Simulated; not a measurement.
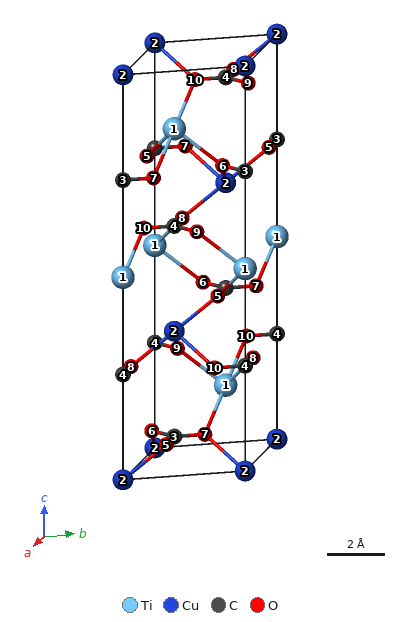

Figure 1. The structure as given in the input (ball-and-stick view of the cell 3 times as large as that of the calculation, set on its symmetry axes, seen slightly off an axis; atoms are numbered from 1 in the order of the input).

## Single-point calculation of TiCuC$_{2}$O$_{6}$

The run: single-point calculation of TiCuC$_{2}$O$_{6}$ (R-3, 10 atoms in the cell). Method and program: DFT, r2SCAN, plane waves, PAW, no spin polarisation.

The structure is a generated one, with these elements put on the sites of a known structure type; it need not be a known phase. Figures and captions count atoms from 1; the log counts them from 0 in places.

## Input file
```yaml
crystal:
  lattice:
    - [2.25736755, 3.90987387, 0.0]
    - [-2.25736755, 3.90987387, 0.0]
    - [0.0, -2.60657961, 4.98080249]
  atoms:
    - { symbol: Ti, position: [0.5, 0.5, 0.5] }
    - { symbol: Cu, position: [0.0, 0.0, 0.0] }
    - { symbol: C, position: [0.26, 0.26, 0.78] }
    - { symbol: C, position: [0.74, 0.74, 0.22] }
    - { symbol: O, position: [0.51, 0.01, 0.78] }
    - { symbol: O, position: [0.26, 0.51, 0.78] }
    - { symbol: O, position: [0.01, 0.26, 0.78] }
    - { symbol: O, position: [0.49, 0.99, 0.22] }
    - { symbol: O, position: [0.74, 0.49, 0.22] }
    - { symbol: O, position: [0.99, 0.74, 0.22] }
  symmetry: { tolerance: 0.0003 }
kpoints:
  mp_grid: { grid: [5, 5, 5], shift: [0, 0, 0] }
magnetization:
  spin_polarized: false
scf:
  occupations: { method: fermi_dirac }
  n_extra_bands: 16
hamiltonian:
  pseudopotentials: { kind: paw }
  xc: r2scan
basis:
  ecutwfc: 500
  ecutrho_ratio: 6
output:
  forces: true
  stress: true
  eigenvalues: true
accuracy: medium
```

Machine: 1 thread of Arm Neoverse V1, 24 GiB of memory available, shared host.

Launch command:
```bash
dft run input.yaml --threads 1 --pin off --max-ram 2560MiB --backend cpu --events-out ev --progress --plain --runs-dir out
```

## Log
```
Warning: crystal.lattice misses the space group found at crystal.symmetry.tolerance 3.0e-4 in a digit that the deck types, which is why this is a warning: making the lattice exact moves one of its numbers by a whole unit of that number's last typed decimal, or more. The operation that it misses by the most changes a squared length by the fraction 1.21e-6. The run uses the lattice that is a stretch of the typed one, with no rotation, onto the one that keeps every operation to a double's rounding (on a very oblique basis the stretch itself rounds by more); the deck's lattice vector that moved farthest moved by 2.11e-6 Å. To run the lattice as typed, set crystal.symmetry.tolerance under 1.20e-6, the least fraction by which an operation that the lattice misses changes a squared length (the same key also sets how far an atom may lie from its image, so lowering it can lose operations that the atoms keep only within it), or set crystal.symmetry.detect: false (a key that needs symmetry detection or time reversal refuses this as the deck is read). crystal.lattice made exact, in Å and degrees: [[2.257367140671029, 3.90987457897853, -1.1657085957348316e-6], [-2.257367140671029, 3.90987457897853, -1.1657085957942718e-6], [6.557614480950393e-17, -2.6065815676522184, 4.980803267139728]]. Pasted over the deck's crystal.lattice, beside positions in fractional coordinates, it runs the same cell (given as lengths and angles, that cell in the form's own orientation, a rigid turn of the misfit's size from the one run here, for which a checkpoint.post_process_only pass over this run's state can be refused: where this run relaxes nothing, give such a pass this deck's own crystal.lattice, as typed; behind a relaxation, as crystal.lattice, the state's own cell, identity.cell in its checkpoint.json), and a matrix so pasted ends this notice, except on a very skew basis of the lattice, where the rounding of the pasted numbers themselves can read as a misfit: the cell is then moved again, and that move is told again. The lattice as run is in this notice's lattice.as_run_ang field (Run.prep()["deck_notices"] in Python, the deck_notice line of an events file, deck_notices of dft run --dry-run=json, or deck_notices in record.json in the deck's checkpoint.write directory).
scf.n_extra_bands = 16 over 38 filled bands (N_el = 75.0): the run solves 54 bands
Engine: dft, aarch64-unknown-linux-gnu
Pseudopotentials: kind: paw
Pseudopotential: Ti, paw, valence charge 12, recommended cutoff 500 eV (meta_gga), Ti.paw
Pseudopotential: Cu, paw, valence charge 19, recommended cutoff 500 eV (meta_gga), Cu.paw
Pseudopotential: C, paw, valence charge 4, recommended cutoff 500 eV (meta_gga), C.paw
Pseudopotential: O, paw, valence charge 6, recommended cutoff 500 eV (meta_gga), O.paw
Functional definition: r2SCAN
  parameter k0 = 0.174
  parameter k1 = 0.065
  parameter a1 = 4.9479
  exchange = r2scan_x(k0 = k0, k1 = k1, a1 = a1)
  correlation = r2scan_c
Crystal: 10 atoms, lattice volume = 87.921 Å³
Basis set: ecut = 500 eV, 2251 PW (Γ), exchange–correlation on 180×180×216 points (64 copies of the dense FFT grid, shifted against one another)
Bands: 54, of which v1, the nominal top of the filled ones, is band 38 counted from 1 (37 counted from 0)
Symmetry: 6 space group operations
Space group: R-3 (ITA 148), of the structure as read, at distance tolerance 1.3e-3 Å
k-points: 23 of 125
Non-local potential: Ti, projectors of the file, l = 0: 3, l = 1: 2, l = 2: 3, l = 3: 1
Non-local potential: Cu, projectors of the file, l = 0: 3, l = 1: 2, l = 2: 3, l = 3: 1
Non-local potential: C, projectors of the file, l = 0: 2, l = 1: 2, l = 2: 1
Non-local potential: O, projectors of the file, l = 0: 2, l = 1: 2, l = 2: 1
PAW form: soft (Blöchl's): semilocal exchange-correlation on the pseudo side does not see the compensation charge
PAW frozen core: Ti, regenerated for the run's functional (the file was generated under x = pbe(κ = 0.804, μ = 0.2195149727645171), c = pbe(β = 0.06672455060314922))
PAW frozen core: Cu, regenerated for the run's functional (the file was generated under x = pbe(κ = 0.804, μ = 0.2195149727645171), c = pbe(β = 0.06672455060314922))
PAW frozen core: C, regenerated for the run's functional (the file was generated under x = pbe(κ = 0.804, μ = 0.2195149727645171), c = pbe(β = 0.06672455060314922))
PAW frozen core: O, regenerated for the run's functional (the file was generated under x = pbe(κ = 0.804, μ = 0.2195149727645171), c = pbe(β = 0.06672455060314922))
PAW one-centre angular grid: Ti, 590 points (default); XC on 160 Gauss nodes
PAW one-centre angular grid: Cu, 590 points (default); XC on 160 Gauss nodes
PAW one-centre angular grid: C, 302 points (default); XC on 239 of its mesh's 2573 points in the sphere
PAW one-centre angular grid: O, 302 points (default); XC on 160 Gauss nodes
Initial density: superposition of atomic densities (neutral atoms: chi_scale 0, normalization atom), corrected by the library's trained network
Initial wavefunctions: pseudopotential atomic-orbital guess
Functional: x = r2scan, c = r2scan; τ floored in thin density (d = 2e-4 eV/Å³)
SCF iter   1: F=—  HF=-13042.551000 eV  |F-HF|=—  |Δ(HF+E_count)|=         —  Δρ=6.19e-2  dr2=3.49e0  dr2_τ=2.63e0  ethr=1.77e-3  ⟨swp⟩=5.3  Hψ=5002  notcnv=0  defer=70
preconditioner: auto → LDOS  [insulator: Δε(μ)=1.610 eV  Ē_g=17.857 eV  σ=0.100 eV  W_gap=0.52  n_scr=28 (ndim 8)  ℏωp=30.4 eV  f_vac=0.032  D(μ)=7.96/eV (n_scr^D=96)  ε∞_Penn≈3.9  β→1.0]
SCF iter   2: F=—  HF=-13045.553948 eV  |F-HF|=—  |Δ(HF+E_count)|=    3.00e0  Δρ=4.39e-1  dr2=1.81e2  dr2_τ=1.93e0  ethr=1.77e-3  ⟨swp⟩=2.6  Hψ=2582  notcnv=0  defer=140  recentre
SCF iter   3: F=—  HF=-13042.712292 eV  |F-HF|=—  |Δ(HF+E_count)|=    2.84e0  Δρ=5.71e-2  dr2=3.13e0  dr2_τ=7.08e-2  ethr=1.77e-3  ⟨swp⟩=2.0  Hψ=2536  notcnv=0  defer=155
SCF iter   4: F=—  HF=-13042.588638 eV  |F-HF|=—  |Δ(HF+E_count)|=   1.24e-1  Δρ=4.87e-2  dr2=2.39e0  dr2_τ=2.27e-2  ethr=1.77e-3  ⟨swp⟩=2.0  Hψ=1502  notcnv=0  defer=153
SCF iter   5: F=—  HF=-13042.461604 eV  |F-HF|=—  |Δ(HF+E_count)|=   1.27e-1  Δρ=3.72e-2  dr2=1.48e0  dr2_τ=1.45e-2  ethr=1.77e-3  ⟨swp⟩=2.0  Hψ=1508  notcnv=0  defer=150
SCF iter   6: F=—  HF=-13042.345207 eV  |F-HF|=—  |Δ(HF+E_count)|=   1.16e-1  Δρ=8.10e-3  dr2=8.33e-2  dr2_τ=1.37e-3  ethr=1.77e-3  ⟨swp⟩=2.0  Hψ=1254  notcnv=0  defer=150
SCF iter   7: F=—  HF=-13042.376081 eV  |F-HF|=—  |Δ(HF+E_count)|=   3.09e-2  Δρ=3.90e-2  dr2=1.48e0  dr2_τ=1.70e-2  ethr=1.11e-4  ⟨swp⟩=2.0  Hψ=1528  notcnv=0  defer=140
SCF iter   8: F=—  HF=-13042.397764 eV  |F-HF|=—  |Δ(HF+E_count)|=   2.17e-2  Δρ=2.84e-2  dr2=8.54e-1  dr2_τ=9.58e-3  ethr=1.11e-4  ⟨swp⟩=2.6  Hψ=1970  notcnv=0  defer=140
SCF iter   9: F=—  HF=-13042.355475 eV  |F-HF|=—  |Δ(HF+E_count)|=   4.23e-2  Δρ=1.65e-2  dr2=2.91e-1  dr2_τ=1.75e-3  ethr=1.11e-4  ⟨swp⟩=1.0  Hψ=1449  notcnv=0  defer=140
SCF iter  10: F=—  HF=-13042.340712 eV  |F-HF|=—  |Δ(HF+E_count)|=   1.48e-2  Δρ=3.08e-3  dr2=1.00e-2  dr2_τ=5.97e-5  ethr=1.11e-4  ⟨swp⟩=1.5  Hψ=1104  notcnv=0  defer=140
SCF iter  11: F=—  HF=-13042.340535 eV  |F-HF|=—  |Δ(HF+E_count)|=   1.77e-4  Δρ=2.00e-3  dr2=4.22e-3  dr2_τ=5.91e-5  ethr=1.33e-5  ⟨swp⟩=1.1  Hψ=1094  notcnv=0  defer=140
SCF iter  12: F=—  HF=-13042.340414 eV  |F-HF|=—  |Δ(HF+E_count)|=   1.21e-4  Δρ=8.95e-4  dr2=8.32e-4  dr2_τ=5.16e-6  ethr=5.62e-6  ⟨swp⟩=1.0  Hψ=1092  notcnv=0  defer=140
SCF iter  13: F=—  HF=-13042.340383 eV  |F-HF|=—  |Δ(HF+E_count)|=   3.04e-5  Δρ=5.04e-5  dr2=1.36e-6  dr2_τ=4.25e-7  ethr=1.11e-6  ⟨swp⟩=1.2  Hψ=1102  notcnv=0  defer=140
SCF iter  14: F=—  HF=-13042.340377 eV  |F-HF|=—  |Δ(HF+E_count)|=   5.87e-6  Δρ=6.69e-5  dr2=4.97e-6  dr2_τ=5.82e-8  ethr=1.81e-9  ⟨swp⟩=2.8  Hψ=2261  notcnv=0  defer=140
SCF iter  15: F=—  HF=-13042.340377 eV  |F-HF|=—  |Δ(HF+E_count)|=   1.87e-7  Δρ=1.46e-5  dr2=1.92e-7  dr2_τ=7.83e-9  ethr=1.81e-9  ⟨swp⟩=1.0  Hψ=1092  notcnv=0  defer=140
SCF iter  16: F=-13042.340377 eV  HF=-13042.340377 eV  |F-HF|=4.47e-8  |Δ(HF+E_count)|=   3.62e-9  Δρ=7.48e-6  dr2=4.40e-8  dr2_τ=3.61e-10  ethr=1.33e-10  ⟨swp⟩=11.3  Hψ=5095  notcnv=0
SCF 1 converged in 16 iterations: F = -13042.340377 eV  dr2 = 4.40e-8
  greatest PAW one-centre occupation: 1.002 electrons in one spin orbital (limit 2), on the Ti atom at site 0 (counted from 0), in its partial waves of l = 1
```

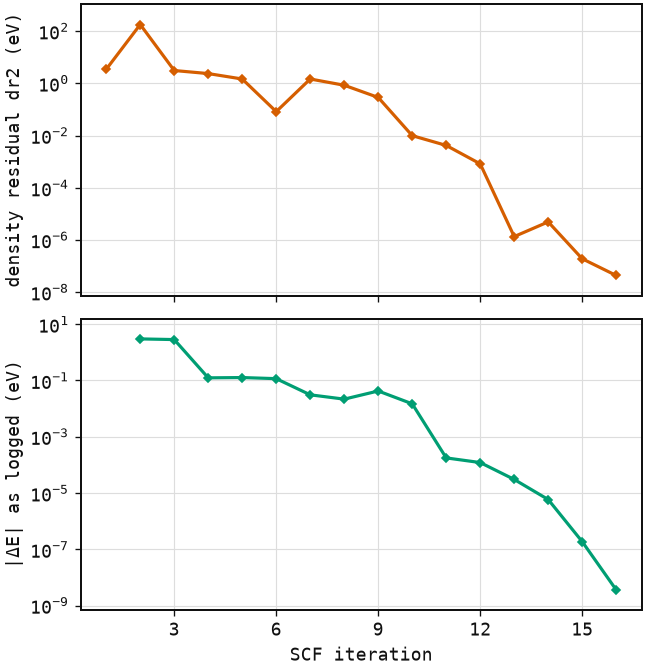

Figure 2. Convergence of the self-consistent field: density residual dr2 and size of the energy change against the SCF iteration. The residual falls unevenly and jumps up by a factor of two or more 3 times on the way down.

```
SCF converged after 16 iterations
Free energy (F): -13042.340377 eV
Harris-Foulkes:  -13042.340377 eV  (|F-HF|=4.47e-8)
Internal energy: -13042.076835 eV  (E = F + TS)
E sigma→0 (E₀):  -13042.208606 eV
Entropy (-TS):   -0.263542 eV (-26.354 meV/atom)
Fermi energy:    11.353727 eV
--- Per-component energies (eV) ---
  E_band       = -770.583256
  E_kinetic    = 1869.296158
  E_local      = -8762.292512  (includes V_loc(G=0)·N_el)
  E_nonlocal   = 782.659745
  E_hartree    = 3625.318745
  E_xc         = -713.387651
  E_vxc        = -1025.667243  (∫ρ·V_xc dr)
  E_paw        = -3926.585858  (= ΣΔE_a)
  E_vpaw       = -951.859482  (= ΣTr[D̂ρ^β])
  E_aug_tail   = 0.001158  (compensation charges beyond the density's cutoff)
  E_vtau       = 66.655321  (kinetic-family band-sum trace: ∫τ·v_τ [+ j·A + Jᵃ·Aᵃ] dr)
  E_ewald      = -5916.290862
  E_core_change = -0.795758  (= ΣΔE_core)
  E_smearing   = -0.263542  (= −TS)
  E_closure    = -0.000000  (closes the sum)
  Σ components = -13042.340377   (vs F -13042.340377, Δ=0.00e0)
--- Forces (eV/Å), atoms counted from 1 ---
  atom   1  Ti    -0.00000000     0.00000000     0.00000000
  atom   2  Cu     0.00000000     0.00000000     0.00000000
  atom   3  C      0.00000000    -0.00000008    -0.27901898
  atom   4  C     -0.00000000     0.00000008     0.27901898
  atom   5  O     17.74596792    -0.89042290    -1.81580920
  atom   6  O     -8.10185558    15.81366967    -1.81581418
  atom   7  O     -9.64411234   -14.92324839    -1.81580501
  atom   8  O    -17.74596792     0.89042290     1.81580920
  atom   9  O      8.10185558   -15.81366967     1.81581418
  atom  10  O      9.64411234    14.92324839     1.81580501
  max |Σ_I F_I| component: 4.44e-16 eV/Å
--- Stress (GPa, compression-positive) ---
      112.369124      -0.000000       0.000000
        0.000000     112.369124      -0.000034
       -0.000000      -0.000034      -0.889622
  P = ⅓ Tr σ = 74.6162 GPa (746.162 kbar)
--- Band table (eV; the first three rows and the last of 23) ---
  k-point 0: bands = ["-104.0028", "-59.9221", "-59.9221", "-59.8383", "-49.6754", "-24.9587", "-24.8355", "-24.8355", "-18.2397", "-17.7653", "-13.6394", "-13.6394", "-13.3771", "-13.3771", "-1.5514", "-0.9594", "-0.7114", "0.3066", "0.3066", "0.3087", "0.3087", "1.0700", "4.6660", "4.6660", "5.2407", "5.2407", "5.5102", "5.5102", "6.4318", "6.8735", "6.8735", "7.3941", "9.5626", "9.5774", "9.5774", "10.7473", "10.7473", "11.5028", "11.5362", "11.5362", "13.4339", "13.4339", "15.0708", "16.1862", "16.3025", "19.0168", "21.6283", "21.6283", "21.6719", "22.6477", "22.6477", "23.9029", "24.0178", "24.0178"]
  k-point 1: bands = ["-104.0028", "-59.9221", "-59.9221", "-59.8383", "-49.6754", "-24.9594", "-24.8355", "-24.8355", "-18.2057", "-17.7999", "-13.6183", "-13.6183", "-13.3991", "-13.3991", "-1.5723", "-1.1823", "-0.3791", "0.2223", "0.2223", "0.4093", "0.4093", "1.0073", "4.6976", "4.6976", "5.1337", "5.1337", "5.6441", "5.6441", "6.5063", "6.7555", "6.7555", "7.2685", "9.5501", "9.5846", "9.5846", "10.7856", "10.7856", "11.4644", "11.5176", "11.5176", "13.4132", "13.4132", "15.0493", "16.0078", "16.7837", "19.0215", "21.5753", "21.5998", "21.5998", "22.5860", "22.5895", "22.5895", "23.7633", "24.2918"]
  k-point 2: bands = ["-104.0028", "-59.9221", "-59.9221", "-59.8383", "-49.6754", "-24.9606", "-24.8356", "-24.8356", "-18.1330", "-17.8737", "-13.5696", "-13.5696", "-13.4491", "-13.4491", "-1.6009", "-1.3578", "0.0529", "0.1762", "0.1762", "0.4821", "0.4821", "0.8194", "4.7926", "4.7926", "4.9662", "4.9662", "5.8611", "5.8611", "6.5165", "6.5165", "6.6876", "7.0120", "9.5277", "9.5959", "9.5959", "10.8533", "10.8533", "11.4036", "11.4807", "11.4807", "13.3801", "13.3801", "15.2166", "15.6754", "17.6539", "18.6013", "21.5198", "21.5518", "21.5518", "21.9340", "22.5182", "22.5182", "23.7565", "24.8196"]
  k-point 22: bands = ["-104.0028", "-59.9221", "-59.9221", "-59.8383", "-49.6752", "-24.9536", "-24.8458", "-24.8404", "-17.9739", "-17.9047", "-13.7500", "-13.6248", "-13.5623", "-13.4407", "-0.6300", "-0.5015", "-0.1954", "-0.0404", "0.1660", "0.6261", "0.6937", "0.8779", "4.0002", "4.2752", "4.6485", "4.7026", "5.1149", "5.5730", "5.8695", "6.3863", "7.4737", "7.6453", "9.4942", "9.5576", "9.7296", "10.7938", "10.8592", "11.4079", "11.4828", "11.6185", "13.0253", "13.2021", "17.0671", "17.2247", "17.4368", "18.1125", "19.4567", "19.8617", "21.2789", "21.5808", "22.3604", "22.9265", "24.1207", "24.7112"]
```

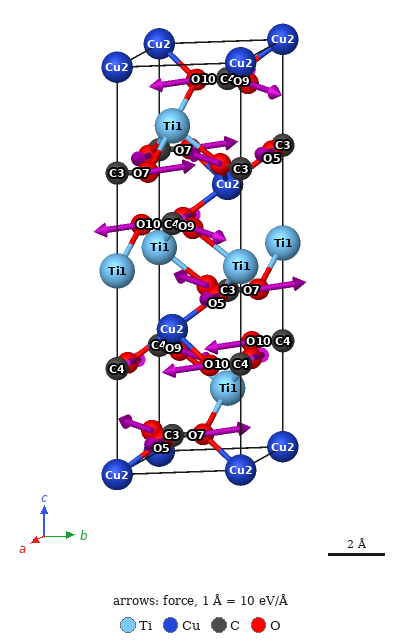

Figure 3. Forces on the atoms as pink arrows (ball-and-stick view of the cell 3 times as large as that of the calculation, set on its symmetry axes, seen slightly off an axis; atoms are numbered from 1 in the order of the input); the smallest are left out. The largest act on all 6 O atoms (17.86 eV/Å). The geometry is not a stationary point of this energy.

## Key numbers

| quantity | value |
| --- | --- |
| outcome | converged |
| space group (tolerance 0.01 Å) | R-3 (148) |
| electrons treated | 75 |
| free energy | −13042.3404 eV |
| Fermi energy | 11.354 eV |
| pressure | 74.62 GPa |
| largest force (length of the vector) | 17.861 eV/Å |
| wall time | 36 s |
| peak memory | 0.96 GiB |

## Notes

Settings chosen away from the usual ones: scf.n_extra_bands set to 16; basis.ecutrho_ratio set to 6; accuracy set to medium. Warnings of the run: the structure was made exactly symmetric. The run has no spin polarisation, so a magnetic state may lie lower.
